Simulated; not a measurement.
## A ladder of methods for CH4FOSi (SMILES [CH2][SiH](O)F)

CH4FOSi has 8 atoms, charge 0, and is taken as a doublet. SMILES: `[CH2][SiH](O)F`. Geometry: optimised at r2SCAN/def2-SVP. This is one conformer, not always the lowest.

Each level gives the adiabatic electron affinity (to the singlet anion, shapes relaxed at r2SCAN/def2-SVP, no zero-point term) (eV). The values are calculated.

The electron affinity is E(neutral) − E(anion): positive where the electron is bound.

```
              level                    kind  program  value (eV)
    USVWN5/def2-SVP                     LDA  unnamed        1.35
     UBLYP/def2-SVP                     GGA  unnamed        0.86
      UPBE/def2-SVP                     GGA  unnamed        1.05
    UB3LYP/def2-SVP           global hybrid  unnamed        0.99
 U-wB97M-V/def2-SVP  range-separated hybrid  unnamed        1.04
UCAM-B3LYP/def2-SVP  range-separated hybrid  unnamed        0.95
   UB2PLYP/def2-SVP           double hybrid  unnamed        0.84
   RPA@PBE/def2-SVP                     RPA  unnamed        0.86
```

The values span 0.84 to 1.35 eV.

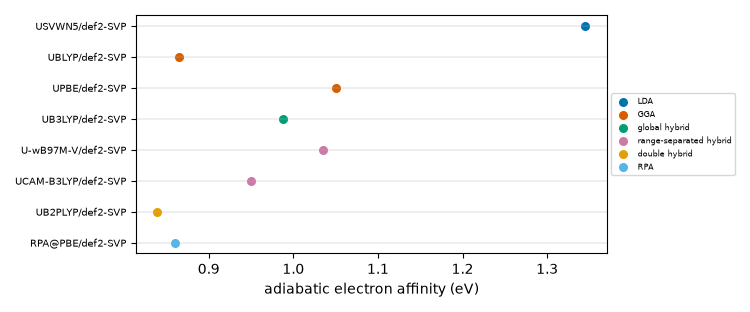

The values of the table, level by level.

Timing: 16 timed runs behind this (inputs of 8 atoms) took 0.89 to 14 s of wall time each (median 3 s), on one thread of Intel Xeon Platinum 8259CL (Skylake/Cascade Lake). Launch command of the longest: `dft run job.yaml --threads 1 --pin off --max-ram 3480MiB --events-out events.jsonl --progress --plain --runs-dir runs`. The hosts were shared with other jobs. The program was a development build.
